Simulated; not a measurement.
# Na2N: from a guess to a relaxed structure

Where does this trial cell of Na2N go when cell and atoms are let free, and does the end survive a random kick?

Program: an electronic-structure code. Level of theory: DFT PBE, scalar-relativistic, plane waves, PAW. These are calculated values, not measurements.

## Step 1: The structure to begin with

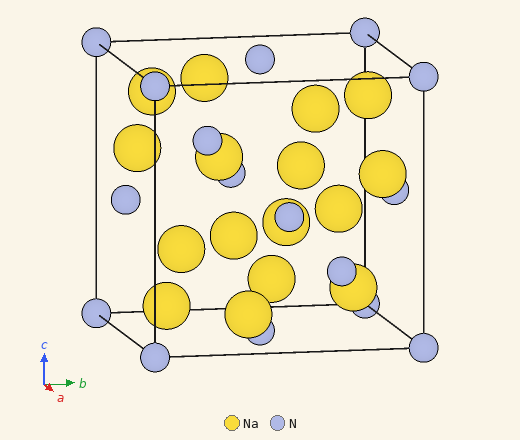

Start, viewed slightly off an axis; sodium yellow, nitrogen light blue. Atoms on the faces are drawn again on the opposite ones. The cell drawn here is the conventional one.

Structure file:

```cif
data_structure
_symmetry_space_group_name_H-M 'P 1'
_symmetry_Int_Tables_number 1
_cell_length_a 5.2806
_cell_length_b 5.2806
_cell_length_c 5.2806
_cell_angle_alpha 60.000
_cell_angle_beta 60.000
_cell_angle_gamma 60.000
_cell_volume 104.12
loop_
_atom_site_label
_atom_site_type_symbol
_atom_site_fract_x
_atom_site_fract_y
_atom_site_fract_z
_atom_site_occupancy
Na1 Na 0.62500 0.62500 0.62500 1
Na2 Na 0.12500 0.62500 0.62500 1
Na3 Na 0.62500 0.62500 0.12500 1
Na4 Na 0.62500 0.12500 0.62500 1
N1 N 0.00000 0.00000 0.00000 1
N2 N 0.25000 0.25000 0.25000 1
```

Recipe of the guess: species swapped into a database cell of YbCo2 (Fd-3m, No. 227), with N on the Yb sites and Na on the Co sites. The dimensions are guesses.

## Step 2: A first look at the guess

input.yaml

```yaml
crystal:
  lattice:
    - [0.0, 3.73392884, 3.73392884]
    - [3.73392884, 0.0, 3.73392884]
    - [3.73392884, 3.73392884, 0.0]
  atoms:
    - { symbol: Na, position: [0.625, 0.625, 0.625] }
    - { symbol: Na, position: [0.125, 0.625, 0.625] }
    - { symbol: Na, position: [0.625, 0.625, 0.125] }
    - { symbol: Na, position: [0.625, 0.125, 0.625] }
    - { symbol: "N", position: [0.0, 0.0, 0.0] }
    - { symbol: "N", position: [0.25, 0.25, 0.25] }
basis:
  ecutwfc: 420
kpoints:
  mp_grid: { grid: [4, 4, 4] }
hamiltonian:
  xc: pbe
scf:
  occupations: { method: gaussian, width: 0.1 }
  lower_state_search: "off"
output:
  forces: true
  stress: true
  eigenvalues: true
```

On the command line:

```bash
$ dft run input.yaml --threads 1 --pin off --max-ram 2048MiB --backend cpu --events-out ev --progress --plain --runs-dir out
```

What it wrote, cut to the lines that bear on the results:

```text
[...]
SCF converged after 7 iterations
Free energy (F): -6704.448640 eV
[...]
E sigma→0 (E₀):  -6704.419605 eV
Entropy (-TS):   -0.058070 eV (-9.678 meV/atom)
Fermi energy:    4.105726 eV
[...]
--- Forces (eV/Å), atoms counted from 1 ---
  atom   1  Na     0.00000000    -0.00000000    -0.00000000
  atom   2  Na     0.00000000    -0.00000000     0.00000000
  atom   3  Na     0.00000000    -0.00000000     0.00000000
  atom   4  Na     0.00000000    -0.00000000     0.00000000
  atom   5  N     -0.00000000     0.00000000    -0.00000000
  atom   6  N      0.00000000    -0.00000000    -0.00000000
[...]
--- Stress (GPa, compression-positive) ---
       -0.966725      -0.000000      -0.000000
       -0.000000      -0.966725       0.000000
        0.000000      -0.000000      -0.966725
  P = ⅓ Tr σ = -0.9667 GPa (-9.667 kbar)
--- Band table (eV; the first three rows and the last of 8) ---
[...]
```

Wall time 1.6 s (1 thread of Arm Neoverse V1, shared host); peak memory 0.31 GiB.

Read-out: pressure -1.0 GPa, largest force 0.00 eV/Å, gap on this mesh none (metal). The relaxation goes to the converged mesh at once.

## Step 3: Spin check on a coarse mesh

input.yaml, as its differences from that of step 2:

```diff
@@ -10,4 +10,4 @@
     - { symbol: Na, position: [0.625, 0.125, 0.625] }
-    - { symbol: "N", position: [0.0, 0.0, 0.0] }
-    - { symbol: "N", position: [0.25, 0.25, 0.25] }
+    - { symbol: "N", position: [0.0, 0.0, 0.0], spin: 1.0 }
+    - { symbol: "N", position: [0.25, 0.25, 0.25], spin: 1.0 }
 basis:
@@ -25 +25,4 @@
   eigenvalues: true
+  populations: true
+magnetization:
+  spin_polarized: true
```

On the command line:

```bash
$ dft run input.yaml --threads 1 --pin off --max-ram 2048MiB --backend cpu --events-out ev --progress --plain --runs-dir out
```

What it wrote, cut to the lines that bear on the results:

```text
[...]
SCF converged after 11 iterations
Magnetization: 2.1217 μB (24.0608 up, 21.9392 down)
Absolute magnetization: 2.7219 μB (∫|ρ↑−ρ↓|, with the PAW one-centre terms)
Spin contamination: 0.1292 ħ² per cell (⟨S²⟩ above its minimum at these occupations)
[...]
       -0.000000       0.028776       0.000000
        0.000000       0.000000       0.028776
  P = ⅓ Tr σ = 0.0288 GPa (0.288 kbar)
--- Band table (eV; the first three rows and the last of 16) ---
[...]
--- Löwdin populations: 6 sites ---
  site symbol       q [e]    m [muB]
     0     Na      8.4942    -0.0951
     1     Na      8.4942    -0.0951
     2     Na      8.4942    -0.0951
     3     Na      8.4942    -0.0951
     4      N      5.8872     1.2646
     5      N      5.8872     1.2646
  spilling = 0.005411 (of n_electrons = 46.000000)
```

Run time: 4.2 s. Hardware: 1 thread of Arm Neoverse V1, shared host; peak memory 0.33 GiB.

By site:

```
atom  moment in the atom's sphere (μB)  Löwdin electrons
 Na1                             -0.03              8.49
 Na2                             -0.03              8.49
 Na3                             -0.03              8.49
 Na4                             -0.03              8.49
  N5                              1.18              5.89
  N6                              1.18              5.89
```

The Löwdin counts miss 0.25 of the 46 electrons, which the atomic orbitals do not span, so they are no charges.

The same cell is solved with trial moments on N. The largest site moment that stays is 1.18 μB and the cell's total 2.12 μB. The workflow keeps spin only above 0.25 μB on a site, so spin is kept from here on.

## Step 4: Relaxation on the finer mesh

input.yaml

```yaml
crystal:
  lattice:
    - [0.0, 3.73392884, 3.73392884]
    - [3.73392884, 0.0, 3.73392884]
    - [3.73392884, 3.73392884, 0.0]
  atoms:
    - { symbol: Na, position: [0.625, 0.625, 0.625] }
    - { symbol: Na, position: [0.125, 0.625, 0.625] }
    - { symbol: Na, position: [0.625, 0.625, 0.125] }
    - { symbol: Na, position: [0.625, 0.125, 0.625] }
    - { symbol: "N", position: [0.0, 0.0, 0.0], spin: 1.3 }
    - { symbol: "N", position: [0.25, 0.25, 0.25], spin: 1.3 }
basis:
  ecutwfc: 420
kpoints:
  mp_grid: { grid: [10, 10, 10] }
hamiltonian:
  xc: pbe
scf:
  occupations: { method: gaussian, width: 0.1 }
output:
  forces: true
  stress: true
  eigenvalues: true
  populations: true
magnetization:
  spin_polarized: true
relax:
  adjacent_minimum: "off"
  f_tol: 0.01
  max_steps: 80
  cell: { stress_tol: 0.05 }
```

On the command line:

```bash
$ dft run input.yaml --threads 1 --pin off --max-ram 2048MiB --backend cpu --events-out ev --progress --plain --runs-dir out
```

What it wrote, cut to the lines that bear on the results:

```text
Warning: RAYON_NUM_THREADS=1 ignored (pool sized by the plan → 1); use --threads N
[...]
Pseudopotentials: kind: paw
Pseudopotential: Na, paw, valence charge 9, recommended cutoff 420 eV (normal), Na.paw
Pseudopotential: N, paw, valence charge 5, recommended cutoff 420 eV (normal), N.paw
Functional definition: PBE
[...]
Crystal: 6 atoms, lattice volume = 104.119 Å³
[...]
    - { symbol: Na, position: [0.625, 0.625, 0.1250000000000001] }
    - { symbol: Na, position: [0.625, 0.1250000000000001, 0.625] }
    - { symbol: N, position: [0.0, 0.0, 0.0] }
    - { symbol: N, position: [0.25, 0.25, 0.25] }
--- Löwdin populations: 6 sites ---
  site symbol       q [e]    m [muB]
     0     Na      8.4946    -0.0963
     1     Na      8.4946    -0.0963
     2     Na      8.4946    -0.0963
     3     Na      8.4946    -0.0963
     4      N      5.8865     1.2723
     5      N      5.8865     1.2723
  spilling = 0.005405 (of n_electrons = 46.000000)
```

Run time: 38 s. Hardware: 1 thread of Arm Neoverse V1, shared host; peak memory 0.49 GiB.

Relaxation path:

| step | energy from step 1 (eV/cell) | largest force component (eV/Å) | pressure (GPa) | volume (Å³) |
| --- | --- | --- | --- | --- |
| 1 | 0.0000 | 0.0000 | 0.02 | 104.12 |
| 2 | 0.0000 | 0.0000 | 0.02 | 104.12 |

Step 1 is the start. Step 2 repeats the geometry before it on a plane-wave basis chosen anew for that cell, so its energy need not be comparable with the rows above.

Lengths and angles in the start's conventional setting:

|  | before | after | change |
| --- | --- | --- | --- |
| a (Å) | 7.468 | 7.468 | 0.0 % |
| b (Å) | 7.468 | 7.468 | 0.0 % |
| c (Å) | 7.468 | 7.468 | 0.0 % |
| volume (Å³/atom) | 17.35 | 17.35 | 0.0 % |
| shortest distance (Å) | 2.640 | 2.640 | 0.0 % |
| space group (0.01 Å) | Fd-3m | Fd-3m | same |

Forces and stress were held to the start's 48 operations: a distortion of lower symmetry was not tested.

Site by site:

```
atom  moment in the atom's sphere (μB)  Löwdin electrons
 Na1                             -0.03              8.49
 Na2                             -0.03              8.49
 Na3                             -0.03              8.49
 Na4                             -0.03              8.49
  N5                              1.19              5.89
  N6                              1.19              5.89
```

The Löwdin counts miss 0.25 of the 46 electrons, which the atomic orbitals do not span, so they are no charges.

## Step 5: Changed: mp_grid.grid [3, 3, 3], xc pbesol, eigensolver.kind davidson

input.yaml, as its differences from that of step 4:

```diff
@@ -15,12 +15,12 @@
 kpoints:
-  mp_grid: { grid: [10, 10, 10] }
+  mp_grid: { grid: [3, 3, 3] }
 hamiltonian:
-  xc: pbe
+  xc: pbesol
 scf:
   occupations: { method: gaussian, width: 0.1 }
+  eigensolver: { kind: davidson }
 output:
   forces: true
+  eigenvalues: true
   stress: true
-  eigenvalues: true
-  populations: true
 magnetization:
```

On the command line:

```bash
$ dft run input.yaml --threads 1 --pin off --max-ram 2048MiB --backend cpu --events-out ev --progress --plain --runs-dir out
```

What it wrote:

```text
Warning: RAYON_NUM_THREADS=1 ignored (pool sized by the plan → 1); use --threads N
The last accepted step is kept in <dir> (removed where the run ends without a failure and the disk answers)
Engine: dft, aarch64-unknown-linux-gnu
[... 3 set-up lines as earlier in the session ...]
Functional definition: PBEsol
  exchange = pbesol_x
  correlation = pbesol_c
Crystal: 6 atoms, lattice volume = 104.119 Å³
Basis set: ecut = 420 eV, 2085 PW (Γ), exchange–correlation on 72×72×72 points (8 copies of the dense FFT grid, shifted against one another)
Bands: 31, of which v1, the nominal top of the filled ones, is band 23 counted from 1 (22 counted from 0)
Symmetry: 48 space group operations
Space group: Fd-3m (ITA 227), of the structure as read, at distance tolerance 4.7e-5 Å
Magnetic group: BNS 227.128 (UNI 1630), of the structure as read, at distance tolerance 4.7e-5 Å
k-points: 4 of 27
Non-local potential: Na, projectors of the file, l = 0: 3, l = 1: 2, l = 2: 1
Non-local potential: N, projectors of the file, l = 0: 2, l = 1: 2, l = 2: 1
PAW form: soft (Blöchl's): semilocal exchange-correlation on the pseudo side does not see the compensation charge
PAW frozen core: Na, regenerated for the run's functional, and the local potential with it (the file was generated under x = pbe(κ = 0.804, μ = 0.2195149727645171), c = pbe(β = 0.06672455060314922))
PAW frozen core: N, regenerated for the run's functional, and the local potential with it (the file was generated under x = pbe(κ = 0.804, μ = 0.2195149727645171), c = pbe(β = 0.06672455060314922))
PAW one-centre angular grid: Na, 110 points (default); XC on 64 Gauss nodes
PAW one-centre angular grid: N, 110 points (default); XC on 64 Gauss nodes
Initial density: superposition of atomic densities (chi_scale 0.1, normalization cell, long waves kept (reshape's long-wave potential 0.03 eV rms))
Starting moments: Σ|m| = 2.6 μB on 2 of 6 sites
Initial wavefunctions: pseudopotential atomic-orbital guess
Functional: x = pbesol(κ = 0.804, μ = 0.12345679012345678), c = pbesol(β = 0.046)
iter 1 solved again at ethr=4.35e-2 eV; its pass at ethr=1.00e-1 eV (dr2=2.00e1 eV) is discarded
SCF iter   1: F=—  HF=-6654.860306 eV  |F-HF|=—  |Δ(HF+E_count)|=         —  Δρ=6.46e-2 (↑6.46e-2 ↓4.67e-2)  dr2=2.00e1  dr2_m=9.47e-2  M=2.190 μB ∫|m|=2.265 μB  β_m=0.30  ethr=4.35e-2  ⟨swp⟩=2.4  Hψ=1211  notcnv=0
preconditioner: auto → Resta (q_TF=auto, 2.381 Å⁻¹)  ε∞=4.2  [insulator: Δε(μ)=0.260 eV  Ē_g=7.579 eV  σ=0.100 eV  W_gap=0.62  n_scr=26 (ndim 8)  ℏωp=13.6 eV  f_vac=0.000  D(μ)=5.95/eV (n_scr^D=58)  ε∞_Penn≈4.2]
spin=Collinear: Resta preconditioning applied to the charge; magnetization (m = ρ↑ − ρ↓) channel mixes plain (no charge-response kernel on spin).
iter 2 solved again at ethr=8.82e-4 eV; its pass at ethr=4.34e-2 eV (dr2=4.06e-1 eV) is discarded
SCF iter   2: F=—  HF=-6651.691782 eV  |F-HF|=—  |Δ(HF+E_count)|=    3.17e0  Δρ=1.15e-2 (↑1.13e-2 ↓1.15e-2)  dr2=3.98e-1  dr2_m=6.80e-3  M=2.077 μB ∫|m|=2.539 μB  β_m=0.30  ethr=8.82e-4  ⟨swp⟩=3.8  Hψ=1089  notcnv=0  defer=1
SCF iter   3: F=—  HF=-6651.649155 eV  |F-HF|=—  |Δ(HF+E_count)|=   4.26e-2  Δρ=7.49e-3 (↑7.49e-3 ↓6.79e-3)  dr2=1.39e-1  dr2_m=5.07e-3  M=2.074 μB ∫|m|=2.568 μB  β_m=1.00  ethr=8.65e-4  ⟨swp⟩=2.6  Hψ=495  notcnv=0  defer=1
SCF iter   4: F=—  HF=-6651.658097 eV  |F-HF|=—  |Δ(HF+E_count)|=   8.94e-3  Δρ=2.34e-3 (↑2.34e-3 ↓1.88e-3)  dr2=1.01e-2  dr2_m=1.08e-3  M=2.074 μB ∫|m|=2.642 μB  β_m=1.00  ethr=3.02e-4  ⟨swp⟩=3.2  Hψ=607  notcnv=0  defer=2
SCF iter   5: F=—  HF=-6651.660606 eV  |F-HF|=—  |Δ(HF+E_count)|=   2.51e-3  Δρ=1.16e-3 (↑1.08e-3 ↓1.16e-3)  dr2=2.57e-3  dr2_m=2.39e-4  M=2.074 μB ∫|m|=2.678 μB  β_m=1.00  ethr=2.20e-5  ⟨swp⟩=3.2  Hψ=470  notcnv=0  defer=2
SCF iter   6: F=—  HF=-6651.663331 eV  |F-HF|=—  |Δ(HF+E_count)|=   2.72e-3  Δρ=3.84e-4 (↑3.71e-4 ↓3.84e-4)  dr2=3.35e-4  dr2_m=7.28e-5  M=2.074 μB ∫|m|=2.699 μB  β_m=1.00  ethr=5.59e-6  ⟨swp⟩=3.2  Hψ=536  notcnv=0  defer=2
SCF iter   7: F=—  HF=-6651.664518 eV  |F-HF|=—  |Δ(HF+E_count)|=   1.19e-3  Δρ=2.88e-4 (↑2.88e-4 ↓1.22e-4)  dr2=1.31e-4  dr2_m=3.43e-5  M=2.074 μB ∫|m|=2.712 μB  β_m=0.30  ethr=7.28e-7  ⟨swp⟩=3.5  Hψ=521  notcnv=0  defer=2
Mixer restart at iter 7: flushing history
spin-set hold released at iteration 7 (site moments contracting): the magnetisation degrees of freedom join the quasi-Newton model from the next iteration; the mixer history was flushed
SCF iter   8: F=—  HF=-6651.665241 eV  |F-HF|=—  |Δ(HF+E_count)|=   7.23e-4  Δρ=1.99e-4 (↑1.99e-4 ↓1.69e-4)  dr2=3.25e-5  dr2_m=2.92e-5  M=2.074 μB ∫|m|=2.715 μB  β_m=0.65  ethr=2.84e-7  ⟨swp⟩=3.2  Hψ=467  notcnv=0  defer=2
SCF iter   9: F=—  HF=-6651.666042 eV  |F-HF|=—  |Δ(HF+E_count)|=   8.01e-4  Δρ=2.53e-4 (↑2.53e-4 ↓2.88e-5)  dr2=9.42e-5  dr2_m=1.44e-5  M=2.074 μB ∫|m|=2.727 μB  β_m=0.56  ethr=7.08e-8  ⟨swp⟩=4.2  Hψ=578  notcnv=0  defer=1
SCF iter  10: F=—  HF=-6651.666030 eV  |F-HF|=—  |Δ(HF+E_count)|=   1.28e-5  Δρ=8.83e-5 (↑8.05e-5 ↓8.83e-5)  dr2=5.59e-7  dr2_m=6.71e-6  M=2.074 μB ∫|m|=2.729 μB  β_m=0.78  ethr=7.08e-8  ⟨swp⟩=3.6  Hψ=510  notcnv=0
SCF iter  11: F=—  HF=-6651.666040 eV  |F-HF|=—  |Δ(HF+E_count)|=   1.08e-5  Δρ=2.68e-5 (↑2.68e-5 ↓2.31e-5)  dr2=8.14e-8  dr2_m=5.70e-7  M=2.074 μB ∫|m|=2.733 μB  β_m=0.89  ethr=1.22e-9  ⟨swp⟩=4.0  Hψ=637  notcnv=0
SCF iter  12: F=-6651.666041 eV  HF=-6651.666041 eV  |F-HF|=2.88e-8  |Δ(HF+E_count)|=   8.77e-7  Δρ=3.50e-6 (↑3.50e-6 ↓3.41e-6)  dr2=3.22e-8  dr2_m=1.42e-9  M=2.074 μB ∫|m|=2.735 μB  ethr=1.77e-10  ⟨swp⟩=4.1  Hψ=674  notcnv=0
SCF 1 converged in 12 iterations: F = -6651.666041 eV  dr2 = 3.22e-8
  Residual-converged pass: ⟨swp⟩=2.0  Hψ=313  notcnv=0  max |occ|·‖R‖ = 6.5e-6 eV (tolerance 6.7e-6 eV)  dr2=3.22e-8  dr2_m=1.41e-9  dr2_onsite=2.10e-8  max |Δocc| = 4.6e-11
relax step   1: F+E_penalty+E_count = -6651.66604132 eV  Δ(F+E_penalty+E_count) = +0.000e0 eV  max|allowed force component| = 4.934e-17 eV/Å  Δτ_max = 0.0000 Å  P = -1.116 GPa  Ω = 104.119 Å³  (12 SCF iters, dr2 threshold 1.00e-7 eV, accepted)
[... from here on, the SCF cycles and remarks between the steps are left out ...]
relax step   2: F+E_penalty+E_count = -6651.67934776 eV  Δ(F+E_penalty+E_count) = -1.331e-2 eV  max|allowed force component| = 7.401e-17 eV/Å  Δτ_max = 0.0000 Å  P = -0.802 GPa  Ω = 102.246 Å³  energy of the carried Pulay correction = +2.071e-3 eV  (6 SCF iters, dr2 threshold 6.00e-7 eV, accepted)
relax step   3: F+E_penalty+E_count = -6651.69509243 eV  Δ(F+E_penalty+E_count) = -1.574e-2 eV  max|allowed force component| = 1.334e-16 eV/Å  Δτ_max = 0.0000 Å  P = +0.072 GPa  Ω = 97.765 Å³  energy of the carried Pulay correction = +7.184e-3 eV  (6 SCF iters, dr2 threshold 6.00e-7 eV, accepted)
relax step   4: F+E_penalty+E_count = -6651.69475767 eV  Δ(F+E_penalty+E_count) = +3.348e-4 eV  max|allowed force component| = 1.226e-16 eV/Å  Δτ_max = 0.0000 Å  P = -0.003 GPa  Ω = 98.117 Å³  energy of the carried Pulay correction = +6.774e-3 eV  (5 SCF iters, dr2 threshold 1.28e-8 eV, accepted)
relax step   5: F+E_penalty+E_count = -6651.68909981 eV  Δ(F+E_penalty+E_count) = +5.658e-3 eV  max|allowed force component| = 1.010e-16 eV/Å  Δτ_max = 0.0000 Å  P = -0.082 GPa  Ω = 98.117 Å³  stress off target by 8.19e-2 GPa  SCF on the basis re-selected at this cell (its energy is not comparable with the rows above)  (6 SCF iters)
relax step   6: F+E_penalty+E_count = -6651.68966983 eV  Δ(F+E_penalty+E_count) = -5.700e-4 eV  max|allowed force component| = 1.133e-16 eV/Å  Δτ_max = 0.0000 Å  P = +0.001 GPa  Ω = 97.731 Å³  energy of the carried Pulay correction = +4.719e-4 eV  (5 SCF iters, dr2 threshold 1.68e-8 eV, accepted)
relax step   7: F+E_penalty+E_count = -6651.68925109 eV  Δ(F+E_penalty+E_count) = +4.187e-4 eV  max|allowed force component| = 1.103e-16 eV/Å  Δτ_max = 0.0000 Å  P = -0.004 GPa  Ω = 97.731 Å³  stress off target by 3.65e-3 GPa  SCF on the basis re-selected at this cell (its energy is not comparable with the rows above)  (7 SCF iters)
basis re-selected at this cell: Δ(F+E_penalty+E_count) = +4.187e-4 eV, ΔP = -0.004 GPa vs the last step (what re-selecting the basis moved, of the pressure what is left beyond the Pulay correction that the steps carried, after the strain that the cell walked since its last selection, with what the two solves' SCF thresholds leave and, on support functions, any second-order correction that the steps lacked; it is no measure of the basis error at this ecutwfc). This SCF's stress stands 3.65e-3 GPa from its target on what of the cell is left free (relax.cell.stress_tol is 5.00e-2 GPa) and its largest allowed force component is 1.10e-16 eV/Å (relax.f_tol is 1.00e-2 eV/Å): within both
SCF converged after 7 iterations
Magnetization: 2.0741 μB (24.0370 up, 21.9630 down)
Absolute magnetization: 2.5948 μB (∫|ρ↑−ρ↓|, with the PAW one-centre terms)
Spin contamination: 0.1131 ħ² per cell (⟨S²⟩ above its minimum at these occupations)
Per-site moments (μB) at R_I (Å): [(-0.02981111216951567, 1.0663743534646875), (-0.02981111216951576, 1.0663743534646875), (-0.029811112169515798, 1.0663743534646875), (-0.02981111216951591, 1.0663743534646875), (1.1338353414473021, 1.2504347683405723), (1.1338353414473021, 1.2504347683405723)]
Free energy (F): -6651.689251 eV
Harris-Foulkes:  -6651.689251 eV  (|F-HF|=3.64e-11)
Internal energy: -6651.679132 eV  (E = F + TS)
E sigma→0 (E₀):  -6651.684192 eV
Entropy (-TS):   -0.010119 eV (-1.686 meV/atom)
Fermi energy:    4.742066 eV
--- Per-component energies (eV) ---
  E_band       = -889.219340
  E_kinetic    = 724.171324
  E_local      = -5432.471488  (includes V_loc(G=0)·N_el)
  E_nonlocal   = 558.570830
  E_hartree    = 1897.319855
  E_xc         = -267.322307
  E_vxc        = -343.579434  (∫ρ·V_xc dr)
  E_paw        = -1255.570759  (= ΣΔE_a)
  E_vpaw       = -190.550618  (= ΣTr[D̂ρ^β])
  E_aug_tail   = 0.000213  (compensation charges beyond the density's cutoff)
  E_ewald      = -2876.651773
  E_core_change = 0.274973  (= ΣΔE_core)
  E_smearing   = -0.010119  (= −TS)
  E_closure    = 0.000000  (closes the sum)
  Σ components = -6651.689251   (vs F -6651.689251, Δ=0.00e0)
--- Forces (eV/Å), atoms counted from 1 ---
  atom   1  Na     0.00000000    -0.00000000     0.00000000
  atom   2  Na     0.00000000    -0.00000000    -0.00000000
  atom   3  Na     0.00000000    -0.00000000     0.00000000
  atom   4  Na     0.00000000    -0.00000000    -0.00000000
  atom   5  N     -0.00000000    -0.00000000    -0.00000000
  atom   6  N     -0.00000000     0.00000000     0.00000000
  max |Σ_I F_I| component: 1.30e-16 eV/Å
--- Stress (GPa, compression-positive) ---
       -0.003653      -0.000000      -0.000000
       -0.000000      -0.003653      -0.000000
       -0.000000      -0.000000      -0.003653
  P = ⅓ Tr σ = -0.0037 GPa (-0.037 kbar)
--- Band table (eV; the first three rows and the last of 8) ---
  k-point 0 ↑: bands = ["-48.9100", "-48.7899", "-48.7899", "-48.7899", "-21.6708", "-21.1280", "-21.1280", "-21.1280", "-20.9013", "-20.9013", "-20.7316", "-20.7316", "-20.7316", "-20.6417", "-20.6417", "-20.6417", "-8.2428", "-7.2752", "2.7897", "2.7897", "2.7897", "3.3384", "3.4692", "3.4692", "3.4692", "8.5113", "10.8820", "10.8820", "10.8820", "11.3507", "11.3507"]
[... 3 lines left out ...]
--- Relaxed structure (5 steps of the walk, 5 accepted, 2 SCFs on fresh bases) ---
  F+E_penalty+E_count = -6651.68925109 eV   max|allowed force component| = 1.103e-16 eV/Å   (the final SCF, on the basis selected at the relaxed cell)
  cell:  # Å, volume = 97.7310 Å³
    - [9.649360787296024e-34, 3.655954116937216, 3.655954116937216]
    - [3.655954116937216, -1.3693812338406892e-34, 3.655954116937216]
    - [3.655954116937216, 3.655954116937216, 3.50306827261572e-35]
  atoms:
    - { symbol: Na, position: [0.625, 0.625, 0.625] }
    - { symbol: Na, position: [0.125, 0.625, 0.625] }
    - { symbol: Na, position: [0.625, 0.625, 0.125] }
    - { symbol: Na, position: [0.625, 0.125, 0.625] }
    - { symbol: N, position: [-6.212784084662499e-34, 7.084973721223654e-34, 7.464653809418651e-34] }
    - { symbol: N, position: [0.24999999999999997, 0.24999999999999997, 0.24999999999999997] }
```

Wall time 15 s (1 thread of Arm Neoverse V1, shared host); peak memory 0.31 GiB.

| run | ending | energy change | pressure (GPa) | gap (eV) | abs. moment (μB) | force (eV/Å) | cycles | time |
| --- | --- | --- | --- | --- | --- | --- | --- | --- |
| step 4 | converged | - | 0.0 | 0.00 | 2.74 | 0.00 | - | 38 s |
| variant | converged | not comparable | 0.0 | 0.00 | 2.59 | 0.00 | - | 15 s |

A change of functional puts the total energy on another scale; the absolute moment goes from 2.74 to 2.59 μB and the final volume goes from 104.12 to 97.73 Å³. The k-point mesh changed too. Cost: 15 s against 38 s.

(Part 1 of 2 ends here.)
